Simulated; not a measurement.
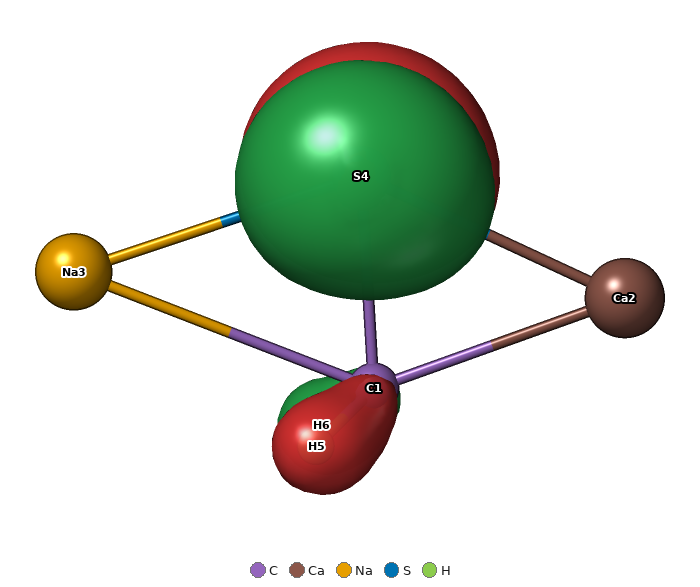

*CH$_{2}$CaNaS (charge −1, triplet). The HOMO−1 (β) at ±0.15 Å⁻³ᐟ² (green and red are the two phases), seen across its widest extent.*

Geometry: PBE0-D3(BJ)/def2-SVPD; the highest occupied orbital lies above zero, a sign that basis and functional describe the outermost electron poorly.

The calculation used isolated molecule in a Gaussian basis; Kohn-Sham density functional theory, functional PBE0.

| atom | x (Å) | y (Å) | z (Å) |
| --- | --- | --- | --- |
| C | -1.3504 | -1.7969 | -2.5762 |
| Ca | -3.5363 | -1.5637 | -1.7475 |
| Na | 1.0689 | -3.0841 | -1.8749 |
| S | -1.4277 | -2.7856 | -0.9787 |
| H | -0.5920 | -0.9954 | -2.5038 |
| H | -1.0988 | -2.4527 | -3.4304 |

Where does this orbital lie, and at what energy?

Answer. By Hirshfeld shares it lies mainly on S4 (about 75 %) and C1 (about 5 %); largely a lone pair of S4. Its energy is −2.44 eV.

Cost: the run behind this (6 atoms in its input) took 16 s on 2 threads of Arm Neoverse V2. Command: `dft run input.yaml --threads 2 --pin off --max-ram 4350MiB --events-out events.jsonl --progress --plain --runs-dir runs`. The host was shared with other jobs. The program was a development build.
